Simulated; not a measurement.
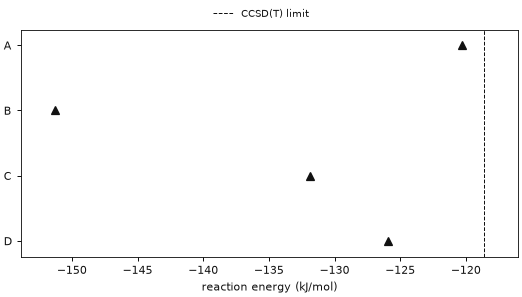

Electronic reaction energy of C₄H₁₀Si ([SiH3]C1CCC1) + AlNH₄SO ([NH2][Al]([OH])[SH]) → AlSiNH₆SO ([NH2][Al]([SH])[O][SiH3]) + C₄H₈ (C1CCC1) (SMILES in brackets) at several levels (functionals in def2-TZVPP unless a basis is named), isolated molecules at PBE0-D4 triple-zeta geometries, minima by their frequencies, no zero-point or thermal terms. The line is frozen-core CCSD(T) at the basis limit (MP2 extrapolated from triple and quadruple zeta, plus CCSD(T) less MP2 in a smaller set). The distance of SCS-MP2/def2-TZVPP to the limit includes basis error.

The letters stand for BHLYP-D4, HF/def2-QZVPP, SCS-MP2/def2-TZVPP and r2SCANh-D4. Which is which?

Answer. A: r2SCANh-D4 (−120.3 kJ/mol); B: HF/def2-QZVPP (−151.3 kJ/mol); C: BHLYP-D4 (−131.9 kJ/mol); D: SCS-MP2/def2-TZVPP (−125.9 kJ/mol).

Caveats: one conformer of each flexible molecule.
